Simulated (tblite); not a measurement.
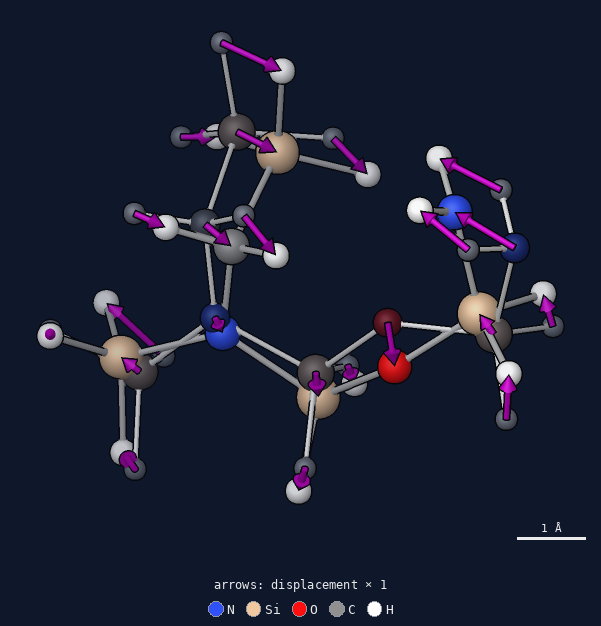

This is a relaxation of CH₁₄N₂OSi₄. The starting structure is drawn faded, the final one solid; purple arrows show the displacements, at their true length. The two geometries are superimposed by the best rigid fit.

Style: ball-and-stick. Shown at a tilt.

Method: GFN2-xTB geometry optimisation, gas phase (tblite 0.8.0). 

**What happened in the run?**

An H atom moves most after the best rigid fit: 1.20 Å. Largest moves by element: H 1.20 Å, N 1.07 Å, O 0.69 Å, Si 0.69 Å, C 0.52 Å. Among the contacts that change: O–Si 1.648 → 1.611 Å, H–Si 1.490 → 1.458 Å, N–Si 1.687 → 1.718 Å, C–Si 1.878 → 1.903 Å. Among the angles between lasting bonds that change: Si–O–Si 137.2° → 161.6°, Si–N–Si 106.9° → 122.4°, Si–N–H 107.4° → 120.2°. Among other motions, groups turn about O–Si by about 95°, O–Si by about 90°, N–Si by about 25°. After 167 geometry steps the energy has fallen by 47.2 kJ/mol. The run took 1.7 s on 1 thread of Intel(R) Xeon(R) 6975P-C, on a shared host.
